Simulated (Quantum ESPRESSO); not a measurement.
# Energy and gap at +3 % biaxial strain: blue phosphorene, 1 layer

**Set-up.** Quantum ESPRESSO 7.5 driven by ASE, PBE, GBRV ultrasoft, ESM (bc1); atomic heights clamped; cell area 9.314 Å² at zero strain.

```tsv
strain (%)	energy (meV a cell)	gap on the mesh (eV)
−3	53.39	1.857
−1.5	13.08	1.970
0	0.00	1.940
+1.5	11.25	1.882
```

**Question.** What are energy and gap at +3 %, and how stiff is the sheet?

**Worked estimate.** About zero, E'' = (13.08 + 11.25 − 2 × 0.00)/1.5² = 10.81 meV per %² and E' = (11.25 − 13.08)/3 = −0.61 meV per %. With E = A K ε², where K = (C11 + C22)/2 + C12 (C11 + C12 for a hexagonal sheet), K = 10.81 × 10/(2 × 9.314) × 16.02 = 93 N/m. The parabola gives E(+3 %) = 0.00 + 3 × (−0.61) + 4.5 × 10.81 = 46.8 meV. Continuing the last slope, the gap is 2 × 1.882 − 1.940 = 1.824 eV.

**Check.** E = 44.2 meV and the gap 1.818 eV. The parabola misses by +2.6 meV, too high, since bonds soften under tension. The gap's line misses by +0.006 eV.

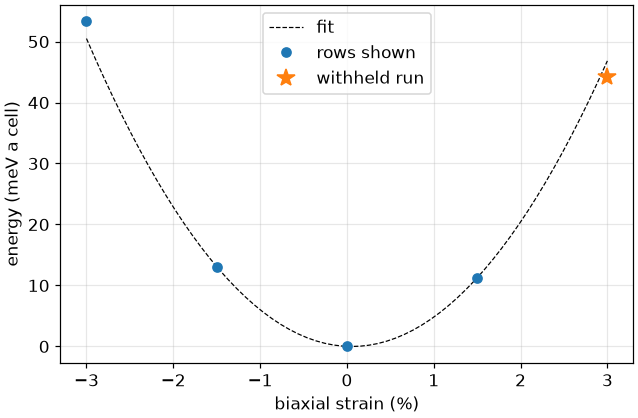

The rows shown, the fit and the withheld run.

**Limits.** Clamped heights stiffen sheets with several planes. Semilocal gap, no spin-orbit coupling.

Run time: 96 s on 2 MPI ranks of Intel Xeon Platinum 8488C (Sapphire Rapids), shared host (Quantum ESPRESSO, whole script of 5 runs, PBE, P, k-mesh 12×12×1, cutoff 40 Ry).

[Logs are printed without paths, hosts, clocks, repeated set-up lines and the standing remarks that a program may print on its own settings, such as how far it seeks lower states.]
